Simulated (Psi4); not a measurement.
## Single-point calculation of Si₃H₆

System: Si₃H₆.
Method: PBE0/def2-SVP, RKS (Psi4 1.11).

The geometry comes from this level: PBE0-D4/def2-TZVP.

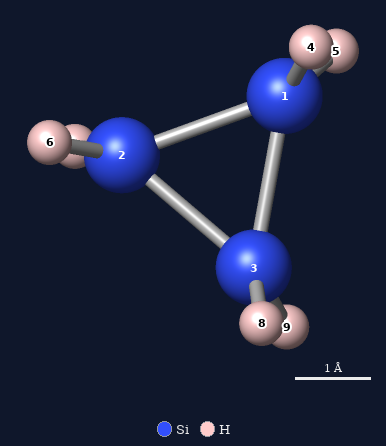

*The input geometry (ball-and-stick view, seen on its broad side; atoms are numbered from 1 in the order of the input).*

## Input (h6si3.in)
```
memory 1600 MB

molecule mol {
  Si    -1.199300    -0.172100    -0.584000
  Si     0.903000     0.831000    -0.550500
  Si     0.296900    -0.660200     1.133600
  H     -1.471300    -1.214000    -1.604800
  H     -2.386800     0.661400    -0.273000
  H      1.910400     0.400500    -1.551100
  H      0.993300     2.274300    -0.218200
  H      0.935100    -1.999400     1.160100
  H      0.018700    -0.121600     2.487900
  symmetry c1
}

set basis def2-SVP
set scf_type df
set level_shift 0.5

e_tot, wfn = energy("pbe0", return_wfn=True)
print_variables()
```

Run on 1 thread of Intel Xeon @ 2.60GHz (Ice Lake), 24 GiB of memory available, shared host.

Run as:
```bash
psi4 -i h6si3.in -o h6si3.out -n 1
```

## The program's output
```
Psi4 1.11 release

   => Loading Basis Set <=

    Name: DEF2-SVP
    Role: ORBITAL
    Keyword: BASIS

         ---------------------------------------------------------
                                   SCF
                              RKS Reference
                        1 Threads,   1525 MiB Core
         ---------------------------------------------------------

  ==> Geometry <==

    Molecular point group: c1
    Full point group: C1

    Geometry (in Angstrom), charge = 0, multiplicity = 1:

       Center              X                  Y                   Z               Mass
    ------------   -----------------  -----------------  -----------------  -----------------
         SI          -1.199479838510    -0.171709229811    -0.583730242234    27.976926534650
         SI           0.902820161490     0.831390770189    -0.550230242234    27.976926534650
         SI           0.296720161490    -0.659809229811     1.133869757766    27.976926534650
         H           -1.471479838510    -1.213609229811    -1.604530242234     1.007825032230
         H           -2.386979838510     0.661790770189    -0.272730242234     1.007825032230
         H            1.910220161490     0.400890770189    -1.550830242234     1.007825032230
         H            0.993120161490     2.274690770189    -0.217930242234     1.007825032230
         H            0.934920161490    -1.999009229811     1.160369757766     1.007825032230
         H            0.018520161490    -0.121209229811     2.488169757766     1.007825032230

  Running in c1 symmetry.

  Rotational constants: A =      0.16972  B =      0.16971  C =      0.09359 [cm^-1]
  Rotational constants: A =   5088.04014  B =   5087.82917  C =   2805.67837 [MHz]
  Nuclear repulsion =  192.610698177000444

  Charge       = 0
  Multiplicity = 1
  Electrons    = 48
  Nalpha       = 24
  Nbeta        = 24

  ==> Algorithm <==

  SCF Algorithm Type is DF.
  DIIS enabled.
  MOM disabled.
  Fractional occupation disabled.
  Guess Type is SAD.
  Energy threshold   = 1.00e-06
  Density threshold  = 1.00e-06
  Integral threshold = 1.00e-12

  ==> Primary Basis <==

  Basis Set: DEF2-SVP
    Blend: DEF2-SVP
    Number of shells: 42
    Number of basis functions: 84
    Number of Cartesian functions: 87
    Spherical Harmonics?: true
    Max angular momentum: 2

  ==> DFT Potential <==

   => LibXC <=

    Version 7.1.2

   => Composite Functional: PBE0 <=

    PBE0 Hyb-GGA Exchange-Correlation Functional

    Deriv               =              1
    GGA                 =           TRUE
    Meta                =          FALSE

    Exchange Hybrid     =           TRUE
    MP2 Hybrid          =          FALSE

   => Exchange Functionals <=

    0.7500   Perdew, Burke & Ernzerhof

   => Exact (HF) Exchange <=

    0.2500               HF

   => Correlation Functionals <=

    1.0000   Perdew, Burke & Ernzerhof

   => LibXC Density Thresholds  <==

    XC_HYB_GGA_XC_PBEH:  1.00E-15

   => Molecular Quadrature <=

    Radial Scheme          =       TREUTLER
    Pruning Scheme         =           NONE
    Nuclear Scheme         =       TREUTLER

    Blocking Scheme        =         OCTREE
    BS radius alpha        =              1
    Pruning alpha          =              1
    Radial Points          =             75
    Spherical Points       =            302
    Total Points           =         193496
    Total Blocks           =           1500
    Max Points             =            256
    Max Functions          =             82
    Weights Tolerance      =       1.00E-15

   => Loading Basis Set <=

    Name: (DEF2-SVP AUX)
    Role: JKFIT
    Keyword: DF_BASIS_SCF

  ==> Integral Setup <==

  DFHelper Memory: AOs need 0.029 GiB; user supplied 0.766 GiB.
  SCF_SUBTYPE=INCORE selected. In-core MEM_DF algorithm will be used.
  Using in-core AOs.

  ==> MemDFJK: Density-Fitted J/K Matrices <==

    J tasked:                   Yes
    K tasked:                   Yes
    wK tasked:                   No
    Memory [MiB]:               784
    Algorithm:                 Core
    Schwarz Cutoff:           1E-12
    Mask sparsity (%):       1.4172
    Fitting Condition:        1E-10

   => Auxiliary Basis Set <=

  Basis Set: (DEF2-SVP AUX)
    Blend: DEF2-UNIVERSAL-JKFIT
    Number of shells: 150
    Number of basis functions: 492
    Number of Cartesian functions: 585
    Spherical Harmonics?: true
    Max angular momentum: 4

  Cached 100.0% of DFT collocation blocks in 0.352 [GiB].

  Minimum eigenvalue in the overlap matrix is 6.4082762507E-03.
  Reciprocal condition number of the overlap matrix is 1.3080082405E-03.
    Using symmetric orthogonalization.

  ==> Pre-Iterations <==

  SCF Guess: Superposition of Atomic Densities via on-the-fly atomic UHF (no occupation information).

   -------------------------
    Irrep   Nso     Nmo
   -------------------------
     A         84      84
   -------------------------
    Total      84      84
   -------------------------

  ==> Iterations <==

                           Total Energy        Delta E     RMS |[F,P]|

   @DF-RKS iter SAD:  -871.10639470951548   -8.71106e+02   0.00000e+00
   @DF-RKS iter   1:  -871.33109482925283   -2.24700e-01   3.23952e-03 DIIS/ADIIS
   @DF-RKS iter   2:  -871.34570083527569   -1.46060e-02   2.84740e-03 DIIS/ADIIS
   @DF-RKS iter   3:  -871.39200441783714   -4.63036e-02   2.67412e-04 DIIS/ADIIS
   @DF-RKS iter   4:  -871.39243461152205   -4.30194e-04   2.55071e-05 DIIS
   @DF-RKS iter   5:  -871.39243858696341   -3.97544e-06   3.07744e-06 DIIS
   @DF-RKS iter   6:  -871.39243864200660   -5.50432e-08   1.95886e-07 DIIS
  Energy and wave function converged.

  ==> Post-Iterations <==

   Electrons on quadrature grid:
      Ntotal   =   47.9999588661 ; deviation = -4.113e-05

    Orbital Energies [Eh]
    ---------------------

    Doubly Occupied:

       1A    -66.237751     2A    -66.237749     3A    -66.237671
       4A     -5.334395     5A     -5.334331     6A     -5.334329
       7A     -3.672085     8A     -3.671460     9A     -3.671458
      10A     -3.670758    11A     -3.670755    12A     -3.670654
      13A     -3.670597    14A     -3.670594    15A     -3.670558
      16A     -0.620664    17A     -0.506463    18A     -0.506460
      19A     -0.395402    20A     -0.380806    21A     -0.361160
      22A     -0.361158    23A     -0.256826    24A     -0.256818

    Virtual:

      25A     -0.038835    26A      0.012046    27A      0.025648
      28A      0.025650    29A      0.032632    30A      0.085809
      31A      0.085813    32A      0.121704    33A      0.121712
      34A      0.137035    35A      0.230946    36A      0.263959
      37A      0.263960    38A      0.289976    39A      0.324541
      40A      0.324556    41A      0.327856    42A      0.327857
      43A      0.447891    44A      0.480727    45A      0.480735
      46A      0.491338    47A      0.497039    48A      0.497044
      49A      0.509011    50A      0.539850    51A      0.539851
      52A      0.545252    53A      0.569222    54A      0.603443
      55A      0.603450    56A      0.617703    57A      0.617715
      58A      0.740229    59A      0.740239    60A      0.822826
      61A      0.841357    62A      0.930337    63A      0.951705
      64A      0.951714    65A      0.995204    66A      0.995212
      67A      1.426471    68A      1.493647    69A      1.493656
      70A      1.550793    71A      1.550798    72A      1.584897
      73A      1.592026    74A      1.592032    75A      1.624831
      76A      1.658988    77A      1.754659    78A      1.754665
      79A      1.977533    80A      2.064437    81A      2.064445
      82A      2.162717    83A      2.231606    84A      2.231612

    Final Occupation by Irrep:
              A
    DOCC [    24 ]
    NA   [    24 ]
    NB   [    24 ]

  @DF-RKS Final Energy:  -871.39243864200660

   => Energetics <=

    Nuclear Repulsion Energy =            192.6106981770004438
    One-Electron Energy =               -1590.6470959213638707
    Two-Electron Energy =                 575.4270762251326232
    DFT Exchange-Correlation Energy =     -48.7831171227757352
    Empirical Dispersion Energy =           0.0000000000000000
    VV10 Nonlocal Energy =                  0.0000000000000000
    Total Energy =                       -871.3924386420065957

Computation Completed

Properties will be evaluated at   0.000000,   0.000000,   0.000000 [a0]

Properties computed using the SCF density matrix

 Multipole Moments:

 ------------------------------------------------------------------------------------
     Multipole            Electronic (a.u.)      Nuclear  (a.u.)        Total (a.u.)
 ------------------------------------------------------------------------------------

 L = 1.  Multiply by 2.5417464519 to convert [e a0] to [Debye]
 Dipole X            :          0.0019232           -0.0015727            0.0003505
 Dipole Y            :         -0.0041008            0.0033202           -0.0007806
 Dipole Z            :         -0.0029199            0.0023591           -0.0005608
 Magnitude           :                                                    0.0010231

 ------------------------------------------------------------------------------------

	total time  =          4 seconds =       0.07 minutes

  Variable Map:
  ----------------------------------------------------------------------------
  "CURRENT ENERGY"              =>    -871.392438642007
  "CURRENT REFERENCE ENERGY"    =>    -871.392438642007
  "DD SOLVATION ENERGY"         =>       0.000000000000
  "DFT FUNCTIONAL TOTAL ENERGY" =>    -871.392438642007
  "DFT TOTAL ENERGY"            =>    -871.392438642007
  "DFT VV10 ENERGY"             =>       0.000000000000
  "DFT XC ENERGY"               =>     -48.783117122776
  "GRID ELECTRONS ALPHA"        =>      23.999979433042
  "GRID ELECTRONS BETA"         =>      23.999979433042
  "GRID ELECTRONS TOTAL"        =>      47.999958866084
  "NUCLEAR REPULSION ENERGY"    =>     192.610698177000
  "ONE-ELECTRON ENERGY"         =>   -1590.647095921364
  "PCM POLARIZATION ENERGY"     =>       0.000000000000
  "PE ENERGY"                   =>       0.000000000000
  "SCF ITERATION ENERGY"        =>    -871.392438642007
  "SCF ITERATIONS"              =>       6.000000000000
  "SCF TOTAL ENERGY"            =>    -871.392438642007
  "TWO-ELECTRON ENERGY"         =>     575.427076225133
  "XC GRID RADIAL POINTS"       =>      75.000000000000
  "XC GRID SPHERICAL POINTS"    =>     302.000000000000
  "XC GRID TOTAL POINTS"        =>  193496.000000000000

  Array Variable Map:
  ----------------------------------------------------------------------------
  "CURRENT DIPOLE"              =>       0.000350524546 ... -0.000560844520 1 by 3
  "SCF DIPOLE"                  =>       0.000350524546 ... -0.000560844520 1 by 3
  "SCF TOTAL ENERGIES"          =>    -871.106394709515 ... -871.392438642007 1 by 7

    Psi4 run time: 0:00:04.53
```

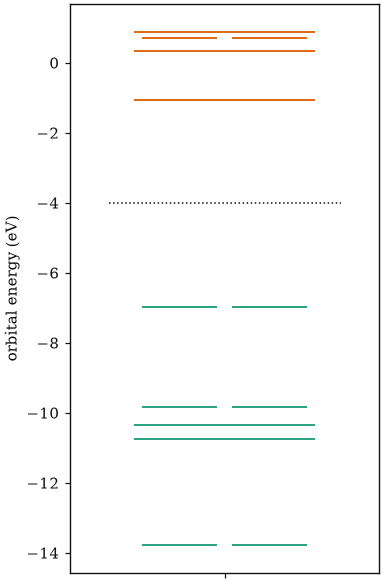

*Orbital energies near the frontier; the dotted line parts filled from empty levels, and levels within 0.02 eV of each other stand side by side.*

Highest filled −6.99 eV, lowest empty −1.06 eV, 5.93 eV apart.

## Results in brief

| quantity | value |
| --- | --- |
| outcome | converged |
| total energy | −871.392439 hartree |
| basis functions | 84 |
| HOMO | −6.99 eV |
| LUMO | −1.06 eV |
| dipole moment | 0.00 D |
| wall time | 6 s |
| peak memory | 0.59 GiB |
